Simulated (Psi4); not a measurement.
# AlSi2H5O (SMILES [SiH3][Al]1[O][SiH2]1): B2PLYP/6-31G(d) (density fitting for correlation, spherical functions)

Aim: the vertical singlet–triplet gap of AlSi2H5O at B2PLYP/6-31G* (density fitting for correlation, spherical functions), from 2 runs. 

The calculation is run with Psi4 1.11.

1 further run of the same task is left out (set aside as unsound or not needed).

### 1 The structure to begin with

AlSi2H5O: 9 atoms, total charge 0, spin state singlet. SMILES: `[SiH3][Al]1[O][SiH2]1`. Geometry: relaxed at PBE0-D4/def2-TZVP.

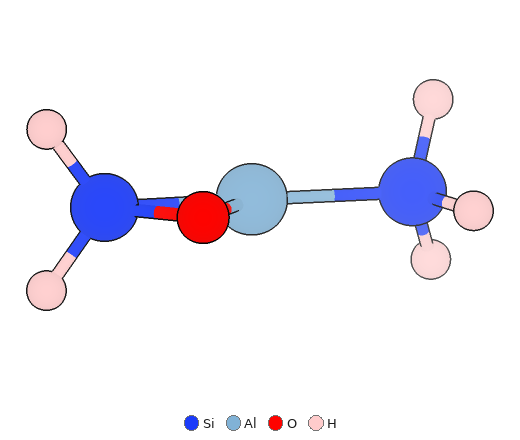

The structure, seen from a chosen angle (silicon blue, aluminium light blue, oxygen red, hydrogen pink).

### 2 The energy at B2PLYP/6-31G(d) (density fitting for correlation, spherical functions)

Contents of job.dat:

```
memory 2200 mb

molecule {
  Si
  Al 1 2.450152
  O 2 1.744515 1 129.7168
  Si 3 1.687825 2 83.22528 1 179.88024
  H 1 1.488279 2 109.5644 3 124.23694
  H 1 1.488596 5 108.22216 2 -119.22646
  H 1 1.487482 5 109.04571 6 -118.46243
  H 4 1.489755 3 114.15444 2 117.9645
  H 4 1.489804 8 107.37749 3 -127.59848
  symmetry c1
  no_reorient
  no_com
}

set puream true
set e_convergence 1e-09
set d_convergence 1e-08
set scf_type pk
set dft_radial_points 99
set dft_spherical_points 590
set num_frozen_docc 16

E, wfn = energy("b2plyp/6-31G*", return_wfn=True)
```

Launch:

```
$ psi4 job.dat job.out -n 1
```

job.out:

```text
Psi4 1.11 release

   => Loading Basis Set <=

    Name: 6-31G*
    Role: ORBITAL
    Keyword: BASIS

         ---------------------------------------------------------
                                   SCF
                              RKS Reference
                        1 Threads,   2098 MiB Core
         ---------------------------------------------------------

  ==> Geometry <==

    Molecular point group: c1
    Full point group: C1

    Geometry (in Angstrom), charge = 0, multiplicity = 1:

       Center              X                  Y                   Z               Mass
    ------------   -----------------  -----------------  -----------------  -----------------
         SI          -0.001096121806     0.239864092303    -2.550056495127    27.976926534650
         AL          -0.001096121806     0.239864092303    -0.099904495127    26.981538530000
         O           -0.001096121806    -1.102038173210     1.014829058255    15.994914619570
         SI           0.002407145075     0.122092517384     2.176829492891    27.976926534650
         H           -1.160447643895     1.028851734148    -3.048430783276     1.007825032230
         H            1.246874469091     0.883149913449    -3.044698595825     1.007825032230
         H           -0.083493901474    -1.141478278120    -3.095681422988     1.007825032230
         H           -1.196771847925     0.126985806629     3.060750167213     1.007825032230
         H            1.204186976145     0.123174701255     3.057306650417     1.007825032230

  Running in c1 symmetry.

  Rotational constants: A =      0.57060  B =      0.04358  C =      0.04166 [cm^-1]
  Rotational constants: A =  17106.27725  B =   1306.56211  C =   1248.86060 [MHz]
  Nuclear repulsion =  235.013416177567279

  Charge       = 0
  Multiplicity = 1
  Electrons    = 54
  Nalpha       = 27
  Nbeta        = 27

  ==> Algorithm <==

  SCF Algorithm Type is PK.
  DIIS enabled.
  MOM disabled.
  Fractional occupation disabled.
  Guess Type is SAD.
  Energy threshold   = 1.00e-09
  Density threshold  = 1.00e-08
  Integral threshold = 1.00e-12

  ==> Primary Basis <==

  Basis Set: 6-31G*
    Blend: 6-31G*
    Number of shells: 40
    Number of basis functions: 78
    Number of Cartesian functions: 82
    Spherical Harmonics?: true
    Max angular momentum: 2

  ==> DFT Potential <==

   => LibXC <=

    Version 7.1.2

   => Composite Functional: B2PLYP <=

    B2PLYP Double Hybrid Exchange-Correlation Functional

    Deriv               =              1
    GGA                 =           TRUE
    Meta                =          FALSE

    Exchange Hybrid     =           TRUE
    MP2 Hybrid          =           TRUE

   => Exchange Functionals <=

    0.4700     XC_GGA_X_B88

   => Exact (HF) Exchange <=

    0.5300               HF

   => Correlation Functionals <=

    0.7300     XC_GGA_C_LYP

   => MP2 Correlation <=

    0.2700       MP2

   => LibXC Density Thresholds  <==

    XC_GGA_C_LYP:  1.00E-14
    XC_GGA_X_B88:  1.00E-15

   => Molecular Quadrature <=

    Radial Scheme          =       TREUTLER
    Pruning Scheme         =           NONE
    Nuclear Scheme         =       TREUTLER

    Blocking Scheme        =         OCTREE
    BS radius alpha        =              1
    Pruning alpha          =              1
    Radial Points          =             99
    Spherical Points       =            590
    Total Points           =         499886
    Total Blocks           =           3628
    Max Points             =            256
    Max Functions          =             76
    Weights Tolerance      =       1.00E-15

  ==> Integral Setup <==

  Using in-core PK algorithm.
   Calculation information:
      Number of atoms:                   9
      Number of AO shells:              40
      Number of primitives:            116
      Number of atomic orbitals:        82
      Number of basis functions:        78

      Integral cutoff                 1.00e-12
      Number of threads:                 1

  Performing in-core PK
  Using 9495642 doubles for integral storage.
  We computed 273725 shell quartets total.
  Whereas there are 336610 unique shell quartets.

  ==> DiskJK: Disk-Based J/K Matrices <==

    J tasked:                  Yes
    K tasked:                  Yes
    wK tasked:                  No
    Memory [MiB]:              735
    Schwarz Cutoff:          1E-12

  Cached 100.0% of DFT collocation blocks in 0.818 [GiB].

  Minimum eigenvalue in the overlap matrix is 3.6163441602E-03.
  Reciprocal condition number of the overlap matrix is 8.1422688983E-04.
    Using symmetric orthogonalization.

  ==> Pre-Iterations <==

  SCF Guess: Superposition of Atomic Densities via on-the-fly atomic UHF (no occupation information).

   -------------------------
    Irrep   Nso     Nmo
   -------------------------
     A         78      78
   -------------------------
    Total      78      78
   -------------------------

  ==> Iterations <==

                        Total Energy        Delta E     RMS |[F,P]|

   @RKS iter SAD:  -898.20238594519572   -8.98202e+02   0.00000e+00
   @RKS iter   1:  -898.79269921594926   -5.90313e-01   8.73412e-03 ADIIS/DIIS
   @RKS iter   2:  -898.35973873006935    4.32960e-01   1.54101e-02 ADIIS/DIIS
   @RKS iter   3:  -899.00766436680738   -6.47926e-01   7.02345e-04 ADIIS/DIIS
   @RKS iter   4:  -899.00975282673494   -2.08846e-03   2.19954e-04 ADIIS/DIIS
   @RKS iter   5:  -899.00998661368135   -2.33787e-04   3.38604e-05 DIIS
   @RKS iter   6:  -899.00999536419567   -8.75051e-06   9.02320e-06 DIIS
   @RKS iter   7:  -899.00999597292616   -6.08730e-07   3.57228e-06 DIIS
   @RKS iter   8:  -899.00999607659605   -1.03670e-07   9.69219e-07 DIIS
   @RKS iter   9:  -899.00999608527206   -8.67601e-09   1.46142e-07 DIIS
   @RKS iter  10:  -899.00999608555037   -2.78305e-10   2.75841e-08 DIIS
   @RKS iter  11:  -899.00999608555594   -5.57066e-12   6.41221e-09 DIIS
  Energy and wave function converged.

  ==> Post-Iterations <==

   Electrons on quadrature grid:
      Ntotal   =   54.0000004971 ; deviation = 4.971e-07

    Orbital Energies [Eh]
    ---------------------

    Doubly Occupied:

       1A    -67.238859     2A    -67.226981     3A    -57.070194
       4A    -19.708330     5A     -5.639926     6A     -5.636176
       7A     -4.465411     8A     -3.894022     9A     -3.892689
      10A     -3.892006    11A     -3.888756    12A     -3.888638
      13A     -3.888633    14A     -2.920758    15A     -2.917384
      16A     -2.916047    17A     -1.083374    18A     -0.626174
      19A     -0.581647    20A     -0.479339    21A     -0.438619
      22A     -0.433376    23A     -0.418478    24A     -0.417974
      25A     -0.357363    26A     -0.354623    27A     -0.252228

    Virtual:

      28A     -0.019989    29A     -0.009163    30A      0.031024
      31A      0.096093    32A      0.101186    33A      0.116105
      34A      0.124260    35A      0.155097    36A      0.169545
      37A      0.192412    38A      0.197486    39A      0.230231
      40A      0.249159    41A      0.256170    42A      0.286154
      43A      0.294325    44A      0.330351    45A      0.340286
      46A      0.389280    47A      0.410281    48A      0.446626
      49A      0.529317    50A      0.541311    51A      0.561797
      52A      0.568098    53A      0.651672    54A      0.693368
      55A      0.694804    56A      0.711846    57A      0.755674
      58A      0.756955    59A      0.776259    60A      0.823106
      61A      0.868457    62A      0.914889    63A      0.955029
      64A      1.065627    65A      1.117951    66A      1.178321
      67A      1.207689    68A      1.252389    69A      1.255074
      70A      1.272377    71A      1.321324    72A      1.332487
      73A      1.719991    74A      2.052695    75A      2.088300
      76A      2.101432    77A      2.581362    78A      2.721608

    Final Occupation by Irrep:
              A
    DOCC [    27 ]
    NA   [    27 ]
    NB   [    27 ]

  @RKS Final Energy:  -899.00999608555594

   => Energetics <=

    Nuclear Repulsion Energy =            235.0134161775672794
    One-Electron Energy =               -1714.7316804757210775
    Two-Electron Energy =                 614.6191617176690443
    DFT Exchange-Correlation Energy =     -33.9108935050711011
    Empirical Dispersion Energy =           0.0000000000000000
    VV10 Nonlocal Energy =                  0.0000000000000000
    Total Energy =                       -899.0099960855559402

Computation Completed

Properties will be evaluated at   0.000000,   0.000000,   0.000000 [a0]

Properties computed using the SCF density matrix

 Multipole Moments:

 ------------------------------------------------------------------------------------
     Multipole            Electronic (a.u.)      Nuclear  (a.u.)        Total (a.u.)
 ------------------------------------------------------------------------------------

 L = 1.  Multiply by 2.5417464519 to convert [e a0] to [Debye]
 Dipole X            :         -0.0125453            0.0107409           -0.0018044
 Dipole Y            :         -0.0981453            0.7370012            0.6388559
 Dipole Z            :          2.2487168           -2.7893453           -0.5406286
 Magnitude           :                                                    0.8369106

 ------------------------------------------------------------------------------------

	total time  =          7 seconds =       0.12 minutes

   => Loading Basis Set <=

    Name: (6-31G* AUX)
    Role: RIFIT
    Keyword: DF_BASIS_MP2

	 --------------------------------------------------------
	                          DF-MP2
	      2nd-Order Density-Fitted Moller-Plesset Theory
	              RMP2 Wavefunction,   1 Threads

	 --------------------------------------------------------

   => Auxiliary Basis Set <=

  Basis Set: (6-31G* AUX)
    Blend: CC-PVDZ-RI
    Number of shells: 120
    Number of basis functions: 354
    Number of Cartesian functions: 411
    Spherical Harmonics?: true
    Max angular momentum: 3

	 --------------------------------------------------------
	                 NBF =    78, NAUX =   354
	 --------------------------------------------------------
	   CLASS    FOCC     OCC    AOCC    AVIR     VIR    FVIR
	   PAIRS      16      27      11      51      51       0
	 --------------------------------------------------------

	-----------------------------------------------------------
	 ==================> DF-MP2 Energies <====================
	-----------------------------------------------------------
	 Reference Energy          =    -899.0099960855559402 [Eh]
	 Singles Energy            =      -0.0000000000000000 [Eh]
	 Same-Spin Energy          =      -0.1146316937367205 [Eh]
	 Opposite-Spin Energy      =      -0.3792425973453731 [Eh]
	 Correlation Energy        =      -0.4938742910820936 [Eh]
	 Total Energy              =    -899.5038703766380195 [Eh]
	-----------------------------------------------------------
	 ================> DF-SCS-MP2 Energies <==================
	-----------------------------------------------------------
	 SCS Same-Spin Scale       =       0.3333333333333333 [-]
	 SCS Opposite-Spin Scale   =       1.2000000000000000 [-]
	 SCS Same-Spin Energy      =      -0.0382105645789068 [Eh]
	 SCS Opposite-Spin Energy  =      -0.4550911168144477 [Eh]
	 SCS Correlation Energy    =      -0.4933016813933545 [Eh]
	 SCS Total Energy          =    -899.5032977669493448 [Eh]
	-----------------------------------------------------------

    B2PLYP Energy Summary
    ---------------------
    DFT Reference Energy                  =  -899.0099960855559402
    Scaled MP2 Correlation                =    -0.1333460585921653
    @Final double-hybrid DFT total energy =  -899.1433421441480505

	total time  =          0 seconds =       0.00 minutes

    Psi4 run time: 0:00:07.69
```

Wall time 8.7 s (1 thread of AMD EPYC 9B45 (Zen 5), shared host); peak memory 1.2 GiB.

[end of part 1 of 2]
